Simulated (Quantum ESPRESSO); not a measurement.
# Band structure of Zr₂CO₂

A single layer of Zr₂CO₂ with a hexagonal cell, 4.6 Å from its lowest to its highest nuclei, with a = 3.307 Å in the plane. These bands were computed with PBE and spin–orbit coupling in Quantum ESPRESSO (a plane-wave cutoff of 1007 eV). Dots are the computed points. Zero is the top of the valence band.

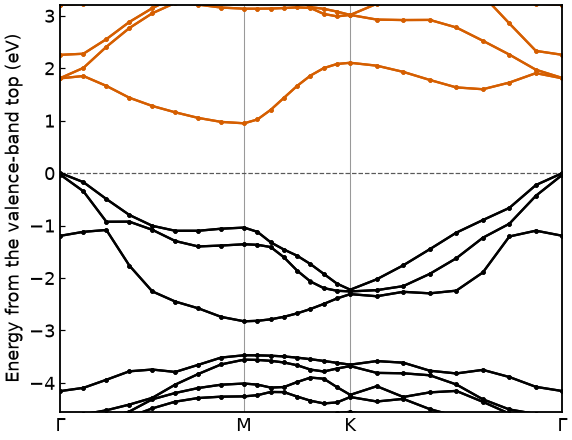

Along this path the valence-band top lies at Γ and the conduction-band bottom at M. That makes an indirect gap of 0.95 eV. Vertical transitions start at 1.81 eV, at Γ. The top valence bands (3 of them) reach down to −2.8 eV. PBE as a rule gives too small a gap, so the measured one is probably larger.

| point | highest filled (eV) | lowest empty (eV) | difference (eV) |
| --- | --- | --- | --- |
| Γ | 0.00 | 1.81 | 1.81 |
| M | −1.04 | 0.95 | 1.99 |
| K | −2.22 | 2.10 | 4.33 |

Measured cost of this study's runs, whether or not they are used above (Quantum ESPRESSO's pw.x, PBE, spin-orbit, Zr2CO2, 5 atoms, cutoff 74 Ry), all on 8 MPI ranks of Arm Neoverse V1, shared host:

| run | k-mesh | wall time |
| --- | --- | --- |
| SCF | 12×12×1 | 1.8 min |
| bands at fixed density | – | 32 s |

Each time is that of one step. Some steps read the files of earlier runs, which need not all be listed here.

[This study's Quantum ESPRESSO runs used version 7.5.]
